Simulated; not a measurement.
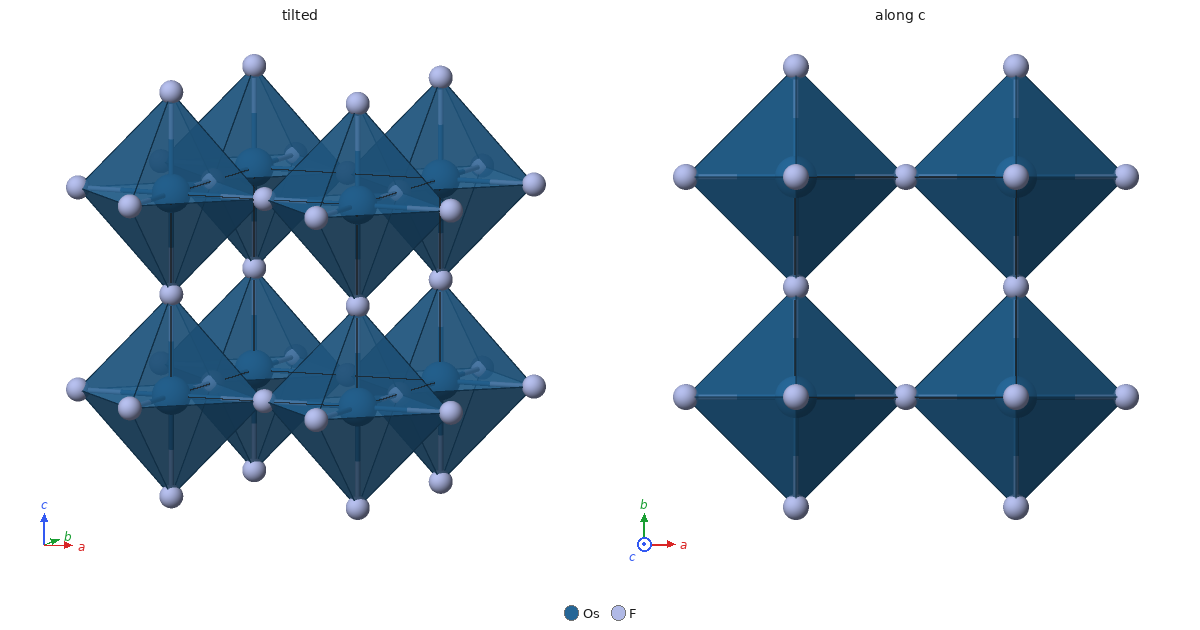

Drawn in the polyhedral manner and seen slightly off an axis and along the c axis. One conventional unit cell is framed, with atoms on its boundary repeated. A few atoms beyond the faces are included.

OsF$_{3}$, ReO₃ type, space group Pm-3m (No. 221), a = 4.030 Å, b = 4.030 Å, c = 4.030 Å, α = 90.00°, β = 90.00°, γ = 90.00°. Origin of the cell: a structure type filled with these elements by a generator (whether the compound takes this form wasn't checked). Earlier steps of the study, as a rule a relaxation of our own, may have changed the cell and positions, so they can lie some per cent off the listed ones. The program was used for an electronic-structure calculation on it.

This one geometry was computed with an electronic-structure code (DFT, plane waves, PAW) at five levels of theory: PBE, PBE with spin-orbit coupling, PBEsol, LDA and r2SCAN.

Which level gives the highest pressure at this volume, and what does that say about its equilibrium volume?

Highest: PBE with spin-orbit coupling (2.1 GPa), which points to the largest equilibrium volume. Lowest, with the smallest volume: LDA (-8.4 GPa). Levels within 0.5 GPa of each other can't be told apart.

How does the band gap change with the level of theory?

All levels give a metal.

Collect the results in a table.

| level | cutoff (eV) | k-mesh of the run's cell | gap (eV) | pressure (GPa) | absolute moment (μB/atom) |
| --- | --- | --- | --- | --- | --- |
| PBE | 420 | 10×10×10 | metal | 0.0 | 0.07 |
| PBE with spin-orbit coupling | 420 | 10×10×10 | metal | 2.1 | 0.00 |
| PBEsol | 420 | 10×10×10 | metal | -4.5 | 0.07 |
| LDA | 420 | 10×10×10 | metal | -8.4 | 0.05 |
| r2SCAN | 500 | 10×10×10 | metal | -2.1 | 0.26 |

Gaps are taken on the k-mesh, the band path or extra points of each run.

Wall time of the runs with 4 atoms in the input: PBEsol single point, 6.2 s; LDA single point, 7.1 s; PBE single point, 7.5 s; r2SCAN single point, 18 s; PBE single point with spin-orbit coupling, 2.8 min. They ran on 2 threads of Arm Neoverse V2. Launch command: `dft run input.yaml --threads 2 --pin off --max-ram 2662MiB --backend cpu --events-out ev --progress --plain --runs-dir out`. The times give a sense of scale, and aren't a controlled comparison. The hosts were shared, and the program was a development build.
